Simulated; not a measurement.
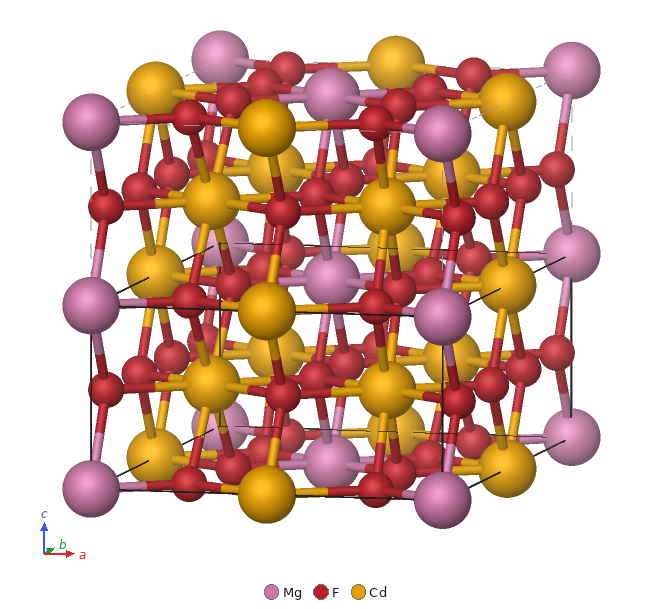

Crystal structure, ball-and-stick style, seen slightly off an axis. 1×1×2 cells are drawn; the solid outline is the conventional unit cell.

MgCd3F8, space group Cmmm (No. 65), a = 7.40 Å, b = 10.59 Å, c = 3.77 Å, α = 90.00°, β = 90.00°, γ = 90.00°.

Results below were computed with an electronic-structure code, DFT, r2SCAN, plane waves, PAW; the settings were plane waves up to 500 eV, k-points about 0.28 Å⁻¹ apart, no spin polarisation.

### Metal or not?

An insulator at this level, with a gap of 4.00 eV, indirect; the smallest direct gap is 4.21 eV.

### How strongly do the electrons screen (ε∞)?

ε∞ averages 2.5.

The model was built from a structure type filled with these elements by a generator (whether the compound takes this form wasn't checked). Earlier steps of the study, as a rule a relaxation of our own, may have changed the cell and positions, so they can lie some per cent off the listed ones. It was run through an electronic-structure code as a DFT input.

The run behind this (12 atoms in its input) took 46 s of wall time on one NVIDIA H100 GPU, with 2 threads of AMD EPYC 7R13 (Zen 3). The host was shared with other jobs. The program was a development build.
